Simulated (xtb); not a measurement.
## Geometry relaxation, with input and output: C$_{3}$H$_{6}$F$_{2}$O (part 1 of 4)

- system: C$_{3}$H$_{6}$F$_{2}$O, SMILES CC(O)(F)CF
- method: GFN2-xTB (xtb 6.7.1)

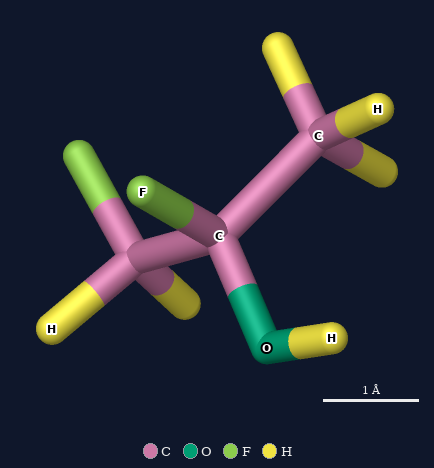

Figure 1. The structure as given in the input (stick view, seen at a tilt).

## The input (input.xyz)
```
12
start
C     -1.185390     0.367510    -0.280790
C      0.232250    -0.105740    -0.320880
O      0.367600    -1.396720    -0.808590
F      0.862370     0.657790    -1.289470
C      0.989010     0.078620     0.873700
F      0.976560     1.316040     1.428010
H     -1.727140    -0.258200     0.619670
H     -1.270040     1.387420     0.151710
H     -1.772340     0.333790    -1.198560
H     -0.210630    -1.614210    -1.529630
H      0.650000    -0.569650     1.627420
H      2.121790    -0.191580     0.815130
```

## File .CHRG
```
0
```

## File .UHF
```
0
```

## File input.inp
```
$opt
   engine=rf
$end
```

Hardware: 1 thread of Intel Xeon @ 2.50GHz (Skylake/Cascade Lake), 189 GiB of memory available, shared host.

Launched with:
```bash
xtb -o tight -I input.inp --gfn 2 -- input.xyz | tee run.log
```

## Output
```
* xtb version 6.7.1
   ID    Z sym.   atoms
    1    6 C      1, 2, 5
    2    8 O      3
    3    9 F      4, 6
    4    1 H      7-12

           -------------------------------------------------
          |                Calculation Setup                |
           -------------------------------------------------

          program call               : xtb -o tight -I input.inp --gfn 2 -- input.xyz
          coordinate file            : input.xyz
          omp threads                :                     1

           -------------------------------------------------
          |                 G F N 2 - x T B                 |
           -------------------------------------------------

      * Hamiltonian:
        H0-scaling (s, p, d)           1.850000    2.230000    2.230000
        zeta-weighting                 0.500000
      * Dispersion:
        s8                             2.700000
        a1                             0.520000
        a2                             5.000000
        s9                             5.000000
      * Repulsion:
        kExp                           1.500000    1.000000
        rExp                           1.000000
      * Coulomb:
        alpha                          2.000000
        third order                    shell-resolved
        anisotropic                    true
        a3                             3.000000
        a5                             4.000000
        cn-shift                       1.200000
        cn-exp                         4.000000
        max-rad                        5.000000

          ...................................................
          :                      SETUP                      :
          :.................................................:
          :  # basis functions                  30          :
          :  # atomic orbitals                  30          :
          :  # shells                           18          :
          :  # electrons                        38          :
          :  max. iterations                   250          :
          :  Hamiltonian                  GFN2-xTB          :
          :  restarted?                      false          :
          :  GBSA solvation                  false          :
          :  PC potential                    false          :
          :  electronic temp.          300.0000000     K    :
          :  accuracy                    1.0000000          :
          :  -> integral cutoff          0.2500000E+02      :
          :  -> integral neglect         0.1000000E-07      :
          :  -> SCF convergence          0.1000000E-05 Eh   :
          :  -> wf. convergence          0.1000000E-03 e    :
          :  Broyden damping             0.4000000          :
          :  net charge                          0          :
          :  unpaired electrons                  0          :
          ...................................................

 iter      E             dE          RMSdq      gap      omega  full diag
   1    -23.1036634 -0.231037E+02  0.433E+00   10.93       0.0  T
   2    -23.1444387 -0.407753E-01  0.243E+00   10.75       1.0  T
   3    -23.1456636 -0.122491E-02  0.104E+00   10.93       1.0  T
   4    -23.1466936 -0.103007E-02  0.142E-01   10.96       1.0  T
   5    -23.1467235 -0.298216E-04  0.721E-02   10.97       1.0  T
   6    -23.1467249 -0.144201E-05  0.117E-02   10.97       2.5  T
   7    -23.1467252 -0.264076E-06  0.367E-03   10.97       7.9  T
   8    -23.1467252 -0.975230E-08  0.132E-03   10.97      21.8  T
   9    -23.1467252 -0.153733E-08  0.348E-04   10.97      83.1  T
  10    -23.1467252 -0.506731E-09  0.130E-04   10.97     222.9  T

   *** convergence criteria satisfied after 10 iterations ***

         #    Occupation            Energy/Eh            Energy/eV
      -------------------------------------------------------------
         1        2.0000           -0.8265643             -22.4920
       ...           ...                  ...                  ...
        13        2.0000           -0.5054547             -13.7541
        14        2.0000           -0.4995728             -13.5941
        15        2.0000           -0.4821302             -13.1194
        16        2.0000           -0.4749900             -12.9251
        17        2.0000           -0.4691586             -12.7665
        18        2.0000           -0.4601519             -12.5214
        19        2.0000           -0.4572290             -12.4418 (HOMO)
        20                         -0.0539848              -1.4690 (LUMO)
        21                         -0.0138159              -0.3759
        22                          0.0099318               0.2703
        23                          0.0868817               2.3642
        24                          0.1058571               2.8805
       ...                                ...                  ...
        30                          0.3136847               8.5358
      -------------------------------------------------------------
                  HL-Gap            0.4032442 Eh           10.9728 eV
             Fermi-level           -0.2556069 Eh           -6.9554 eV

 SCC (total)                   0 d,  0 h,  0 min,  0.014 sec
 SCC setup                      ...        0 min,  0.000 sec (  1.054%)
 Dispersion                     ...        0 min,  0.000 sec (  0.776%)
 classical contributions        ...        0 min,  0.000 sec (  0.233%)
 integral evaluation            ...        0 min,  0.002 sec ( 15.487%)
 iterations                     ...        0 min,  0.007 sec ( 48.684%)
 molecular gradient             ...        0 min,  0.004 sec ( 31.988%)
 printout                       ...        0 min,  0.000 sec (  1.632%)

         :::::::::::::::::::::::::::::::::::::::::::::::::::::
         ::                     SUMMARY                     ::
         :::::::::::::::::::::::::::::::::::::::::::::::::::::
         :: total energy             -22.989956176120 Eh    ::
         :: gradient norm              0.169797251847 Eh/a0 ::
         :: HOMO-LUMO gap             10.972834206121 eV    ::
         ::.................................................::
         :: SCC energy               -23.146720056510 Eh    ::
         :: -> isotropic ES            0.055827060973 Eh    ::
         :: -> anisotropic ES          0.000221704572 Eh    ::
         :: -> anisotropic XC         -0.010227105917 Eh    ::
         :: -> dispersion             -0.005625015212 Eh    ::
         :: repulsion energy           0.156763880390 Eh    ::
         :: add. restraining           0.000000000000 Eh    ::
         :: total charge              -0.000000000000 e     ::
         :::::::::::::::::::::::::::::::::::::::::::::::::::::

      -----------------------------------------------------------
     |                   =====================                   |
     |                        A N C O P T                        |
     |                   =====================                   |
     |               Approximate Normal Coordinate               |
     |                Rational Function Optimizer                |
      -----------------------------------------------------------
      -----------------------------------------------------------
     |                   =====================                   |
     |                        A N C O P T                        |
     |                   =====================                   |
     |               Approximate Normal Coordinate               |
     |                Rational Function Optimizer                |
      -----------------------------------------------------------

          ...................................................
          :                      SETUP                      :
          :.................................................:
          :   optimization level             tight          :
          :   max. optcycles                   200          :
          :   ANC micro-cycles                  20          :
          :   degrees of freedom                30          :
          :.................................................:
          :   RF solver                   davidson          :
          :   write xtbopt.log                true          :
          :   linear?                        false          :
          :   energy convergence         0.1000000E-05 Eh   :
          :   grad. convergence          0.8000000E-03 Eh/α :
          :   maxmium RF displ.          1.0000000          :
          :   Hlow (freq-cutoff)         0.1000000E-01      :
          :   Hmax (freq-cutoff)         5.0000000          :
          :   S6 in model hess.         20.0000000          :
          ...................................................

generating ANC from exact Hessian ...
Using Lindh-Hessian (1995)
 Shifting diagonal of input Hessian by    0.0000000000000000
 Lowest  eigenvalues of input Hessian
    0.000000    0.000000    0.000000    0.000000    0.000000    0.000000
    0.010825    0.015209    0.016823    0.024231    0.035788    0.048654
    0.055302    0.059674    0.069200    0.080585    0.090637    0.106430
 Highest eigenvalues
    1.108745    1.248655    1.457303    1.518750    1.629218    1.795813

........................................................................
.............................. CYCLE    1 ..............................
........................................................................

 iter      E             dE          RMSdq      gap      omega  full diag
   1    -23.1467252 -0.231467E+02  0.288E-05   10.97       0.0  T
   2    -23.1467252 -0.120437E-11  0.169E-05   10.97    1712.2  T
   3    -23.1467252 -0.238032E-12  0.621E-06   10.97    4652.0  T
     SCC iter.                  ...        0 min,  0.003 sec
     gradient                   ...        0 min,  0.004 sec
 * total energy  :   -22.9899562 Eh     change       -0.2193090E-10 Eh
   gradient norm :     0.1697973 Eh/α   predicted     0.0000000E+00 (-100.00%)
   displ. norm   :     0.3124799 α      lambda       -0.3681108E-01
   maximum displ.:     0.1191233 α      in ANC's #7, #18, #22, ...

........................................................................
.............................. CYCLE    2 ..............................
........................................................................

 iter      E             dE          RMSdq      gap      omega  full diag
   1    -23.1647075 -0.231647E+02  0.544E-01   11.55       0.0  T
   2    -23.1648257 -0.118270E-03  0.325E-01   11.56       1.0  T
   3    -23.1648217  0.402495E-05  0.526E-02   11.54       1.0  T
   4    -23.1648363 -0.146299E-04  0.127E-02   11.55       2.3  T
   5    -23.1648366 -0.261639E-06  0.596E-03   11.55       4.8  T
   6    -23.1648366 -0.186996E-07  0.132E-03   11.55      21.9  T
   7    -23.1648366 -0.133052E-08  0.241E-04   11.55     119.9  T
   8    -23.1648366 -0.614939E-10  0.593E-05   11.55     487.0  T
     SCC iter.                  ...        0 min,  0.005 sec
     gradient                   ...        0 min,  0.004 sec
 * total energy  :   -23.0146945 Eh     change       -0.2473833E-01 Eh
   gradient norm :     0.0707977 Eh/α   predicted    -0.2020272E-01 ( -18.33%)
   displ. norm   :     0.1964947 α      lambda       -0.9262331E-02
   maximum displ.:     0.0938778 α      in ANC's #1, #22, #8, ...

........................................................................
.............................. CYCLE    3 ..............................
........................................................................

 iter      E             dE          RMSdq      gap      omega  full diag
   1    -23.1741135 -0.231741E+02  0.260E-01   11.78       0.0  T
   2    -23.1741637 -0.502068E-04  0.156E-01   11.79       1.0  T
   3    -23.1741633  0.375616E-06  0.366E-02   11.78       1.0  T
   4    -23.1741671 -0.377779E-05  0.833E-03   11.79       3.5  T
   5    -23.1741673 -0.188404E-06  0.383E-03   11.78       7.5  T
   6    -23.1741673 -0.835183E-08  0.906E-04   11.78      31.9  T
   7    -23.1741673 -0.553271E-09  0.218E-04   11.78     132.2  T
     SCC iter.                  ...        0 min,  0.004 sec
     gradient                   ...        0 min,  0.004 sec
 * total energy  :   -23.0183440 Eh     change       -0.3649533E-02 Eh
   gradient norm :     0.0295534 Eh/α   predicted    -0.4809977E-02 (  31.80%)
   displ. norm   :     0.1275104 α      lambda       -0.1617266E-02
   maximum displ.:     0.0724542 α      in ANC's #2, #1, #7, ...

........................................................................
.............................. CYCLE    4 ..............................
........................................................................

 iter      E             dE          RMSdq      gap      omega  full diag
   1    -23.1701768 -0.231702E+02  0.135E-01   11.84       0.0  T
   2    -23.1701837 -0.684394E-05  0.778E-02   11.84       1.0  T
   3    -23.1701843 -0.635262E-06  0.123E-02   11.84       2.4  T
   4    -23.1701844 -0.955804E-07  0.379E-03   11.84       7.6  T
   5    -23.1701844 -0.597421E-08  0.123E-03   11.84      23.5  T
   6    -23.1701844 -0.375620E-08  0.374E-04   11.84      77.1  T
   7    -23.1701844 -0.113477E-09  0.112E-04   11.84     257.6  T
     SCC iter.                  ...        0 min,  0.004 sec
     gradient                   ...        0 min,  0.005 sec
 * total energy  :   -23.0191213 Eh     change       -0.7772684E-03 Eh
   gradient norm :     0.0079915 Eh/α   predicted    -0.8217783E-03 (   5.73%)
   displ. norm   :     0.0803119 α      lambda       -0.2426845E-03
   maximum displ.:     0.0604076 α      in ANC's #2, #4, #7, ...

........................................................................
.............................. CYCLE    5 ..............................
........................................................................

 iter      E             dE          RMSdq      gap      omega  full diag
   1    -23.1706255 -0.231706E+02  0.697E-02   11.88       0.0  T
   2    -23.1706258 -0.314867E-06  0.413E-02   11.88       1.0  T
   3    -23.1706259 -0.735183E-07  0.266E-03   11.88      10.8  T
   4    -23.1706259 -0.245238E-07  0.133E-03   11.88      21.6  T
   5    -23.1706259 -0.809344E-09  0.467E-04   11.88      61.8  T
   6    -23.1706259 -0.337778E-09  0.101E-04   11.88     285.3  T
     SCC iter.                  ...        0 min,  0.004 sec
     gradient                   ...        0 min,  0.004 sec
 * total energy  :   -23.0192822 Eh     change       -0.1609354E-03 Eh
   gradient norm :     0.0052203 Eh/α   predicted    -0.1221265E-03 ( -24.11%)
   displ. norm   :     0.1092447 α      lambda       -0.2014842E-03
   maximum displ.:     0.0759897 α      in ANC's #2, #6, #3, ...

........................................................................
.............................. CYCLE    6 ..............................
........................................................................
```

Timing: the xtb run behind this (12 atoms in its input) needed 0.27 s (wall time) on one thread of Intel Xeon at 2.5 GHz (Skylake/Cascade Lake). The machine was shared with other jobs, which can slow a run.
